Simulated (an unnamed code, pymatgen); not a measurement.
# Powder pattern of In3SbO4

Space group I-43m (no. 217), a = 6.8742 Å.

| site | atom | x | y | z |
| --- | --- | --- | --- | --- |
| 2a | Sb | 0 | 0 | 0 |
| 6b | In | 0 | 1/2 | 0 |
| 8c | O | 0.1608 | 0.8392 | 0.1608 |

The structure is made up (other elements in a known structure type) and was relaxed with DFT (PBE) in that symmetry; it need not be stable.

Give the powder pattern for Cu Kα1 X-rays, λ = 1.54056 Å, 2θ from 5° to 80° (lines of intensity 1 or more; isotropic B of 1.18 Å² (Sb), 1.1 Å² (In) and 1.91 Å² (O)).

| 2θ (°) | d (Å) | I | hkl |
| --- | --- | --- | --- |
| 18.236 | 4.8608 | 1.5 | 110 |
| 25.901 | 3.4371 | 100.0 | 200 |
| 31.861 | 2.8064 | 2.2 | 211 |
| 36.955 | 2.4304 | 89.7 | 220 |
| 45.680 | 1.9844 | 29.0 | 222 |
| 53.258 | 1.7186 | 11.4 | 400 |
| 60.148 | 1.5371 | 36.3 | 420 |
| 66.589 | 1.4032 | 23.5 | 422 |
| 78.672 | 1.2152 | 7.2 | 440 |

The strongest lines are 200 at 25.90°, 220 at 36.95° and 420 at 60.15°. Calculated with pymatgen: kinematic powder X-ray diffraction, neutral independent atoms without anomalous dispersion, Lorentz-polarisation factor of an unpolarised beam without monochromator.

Intensity goes as |F|² × multiplicity × Lorentz-polarisation factor, with F = Σ f exp(−B s²) × Σ exp 2πi(hx + ky + lz) over the elements, s = sin θ/λ (f in electrons):

| hkl | s (Å⁻¹) | Sb: f·T × phase sum | In: f·T × phase sum | O: f·T × phase sum | abs F | m | LP | I |
| --- | --- | --- | --- | --- | --- | --- | --- | --- |
| 200 | 0.145 | 43.26 × (2.00) | 41.90 × (6.00) | 6.29 × (-3.48) | 316.0 | 6 | 37.0 | 100.0 |
| 440 | 0.411 | 24.81 × (2.00) | 23.96 × (6.00) | 2.10 × (3.09) | 199.9 | 12 | 3.3 | 7.2 |
| 422 | 0.356 | 28.13 × (2.00) | 27.17 × (6.00) | 2.68 × (-0.94-5.08i) | 217.2 | 24 | 4.6 | 23.5 |

For 200, |F| is 81 % of what all atoms in phase would give; for 440 it is 95 %.

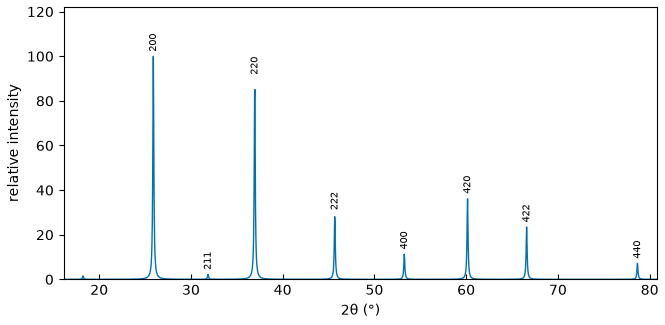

The lines, drawn with a common width; the strongest carry their indices.

Predict the lines for neutrons of λ = 1.494 Å (absorption by In left out), 0° to 85° (lines of intensity 1 or more), with isotropic B of 0.64 Å² (Sb), 0.62 Å² (In) and 1.21 Å² (O).

```
2θ (°)   d (Å)      I       hkl
17.680  4.8608   44.3       110
25.105  3.4371   10.4       200
30.874  2.8064  100.0       211
35.800  2.4304   83.5       220
40.197  2.1738   29.6       310
44.226  1.9844   39.7       222
47.982  1.8372   18.5       321
54.908  1.6203   65.3  330, 411
58.152  1.5371   77.3       420
61.286  1.4656    7.7       332
64.329  1.4032   48.5       422
67.296  1.3482   19.1  431, 510
73.052  1.2551   43.4       521
75.862  1.2152   29.6       440
78.637  1.1789   13.2  433, 530
81.385  1.1457   55.4  600, 442
84.113  1.1152    8.3  611, 532
```

The strongest lines are 211 at 30.87°, 220 at 35.80° and 420 at 58.15°. Calculated with pymatgen: kinematic powder neutron diffraction, constant wavelength, bound coherent scattering lengths of natural elements, Lorentz factor 1/(sin² θ cos θ), nuclear scattering alone.

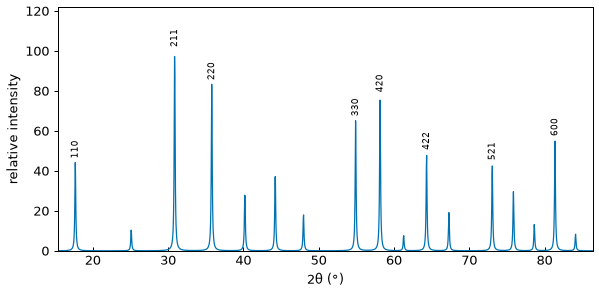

The lines, drawn with a common width; the strongest carry their indices.

Scattering powers: Sb Z = 51, b = 5.57 fm, In Z = 49, b = 4.065 fm and O Z = 8, b = 5.803 fm.

Among the lines of one family that both lists hold, without thermal factors and against the in-phase sum, |F| of 211 gains most on going from X-rays to neutrons (I = 2.2 with X-rays, 100.0 with neutrons) and that of 200 loses most (100.0 and 10.4); the two scales and wavelengths differ, so compare d, not 2θ.

Natural In absorbs thermal neutrons strongly, which the calculation leaves out; a real measurement needs a thin or isotope-enriched sample.

Wall times of the underlying runs (In3SbO4), all on 4 threads of Arm Neoverse V2, shared host:

| program | run | level | atoms | k-mesh | cutoff | wall time |
| --- | --- | --- | --- | --- | --- | --- |
| pymatgen | X-ray powder pattern | – | – | – | – | 1.2 s |
| pymatgen | neutron powder pattern | – | – | – | – | 1.2 s |
| unnamed code | cell relaxation | PBE | 8 | 6×6×6 | 420 eV | 17 s |

[Logs are printed without paths, hosts, clocks, repeated set-up lines and the standing remarks that a program may print on its own settings, such as how far it seeks lower states.]

[A formula made up here can match a known compound.]
